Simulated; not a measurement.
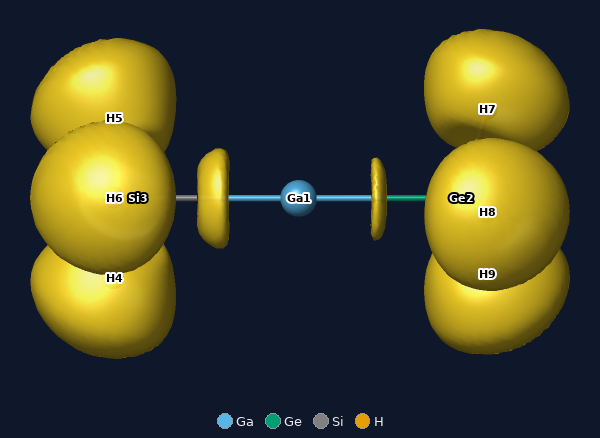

*GaGeH6Si (charge +1). Isosurface of the ELF at 0.8 (yellow), seen from one side. Core shells and regions of very low density are left out.*

Geometry: B3LYP/6-31G*.

Theory: isolated molecule in a Gaussian basis; Kohn-Sham density functional theory, functional PBE0.

```xyz
9

Ga   -0.0029    0.1210    0.8944
Ge    2.0344    1.3487    0.0720
Si   -2.0083   -1.0947    1.7024
H    -1.8153   -1.2207    3.1644
H    -1.9813   -2.3902    0.9873
H    -3.1529   -0.2346    1.3275
H     2.5804    0.4856   -1.0769
H     1.5149    2.7215   -0.3845
H     2.9740    1.4199    1.2864
```

> Where are the electrons localised?

At this value the surface marks out one region between bonded Ga–Ge atoms (shared pairs), one region between bonded Ga–Si atoms (shared pairs) and six regions around hydrogen nuclei.

Values along some short contacts:
Ga–Si (2.48 Å): the ELF peaks at about 0.95 between the atoms, as expected for localised, covalent bonding. Ga–Ge (2.52 Å): the ELF peaks at about 0.85 between the atoms (a shared electron pair).

The run behind this (9 atoms in its input) needed 8.7 s of wall time on one thread of Intel Xeon 6975P-C (Granite Rapids). Command: `dft run input.yaml --threads 1 --pin off --max-ram 2610MiB --events-out events.jsonl --progress --plain --runs-dir runs`. The host was shared, and the program was a development build.
